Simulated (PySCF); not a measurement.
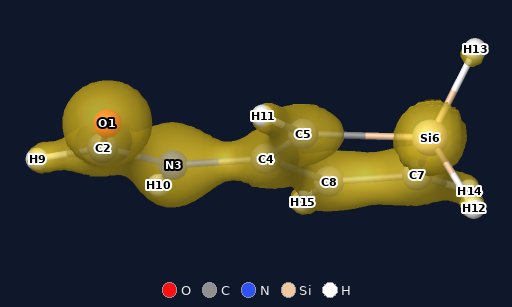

C$_{5}$H$_{7}$NOSi (SMILES O=CNC1=C[SiH2]C=C1). Isosurface of the electron density at 1.5 e/Å³ (yellow), seen from one side.

Geometry: GFN2-xTB.

Level of theory: PBE0/pcSseg-1, SCF density, gas phase, non-relativistic (PySCF).

The calculation's input:

```
{"job": {"kind": "nmr", "xc": "PBE0", "basis": "pcSseg-1"}, "charge": 0, "multiplicity": 1}
O      2.479629    -1.840145     0.132257
C      2.658805    -0.667378    -0.065016
N      1.712204     0.297504    -0.163374
C      0.327909     0.137727    -0.049939
C     -0.336311    -1.008883     0.176142
Si    -2.177867    -0.651080     0.248651
C     -1.808625     1.175767    -0.075180
C     -0.490078     1.344473    -0.190529
H      3.672738    -0.236825    -0.193458
H      2.023840     1.244149    -0.331646
H      0.174031    -1.946610     0.291931
H     -2.778687    -0.867960     1.565378
H     -2.956531    -1.263552    -0.828104
H     -2.500605     1.996170    -0.161621
H     -0.004867     2.294634    -0.377403
```

Launched as:

```sh
OMP_NUM_THREADS=1 python probes_run.py task.json out
```

> How is the density connected at this value?

At this value the surface falls into four separate pieces. It bridges the sampled C–O (1.20 Å), C–C (1.33 Å) and C–N (1.36 Å) contacts, where the density stays above the isovalue. It is pinched off along the sampled C–Si (1.88 Å) contacts. On the grid the lowest density along these lines, outside the cores, is 2.9 e/Å³ (C–O, 1.20 Å), 2.3 e/Å³ (C–C, 1.33 Å), 2.2 e/Å³ (C–N, 1.36 Å) and 0.79 e/Å³ (C–Si, 1.88 Å).

Timing: the PBE0/pcSseg-1 NMR shielding run behind this (15 atoms in its input) took 86 s on one thread of AMD EPYC, with a peak memory of 0.8 GiB. The host was shared with other jobs.
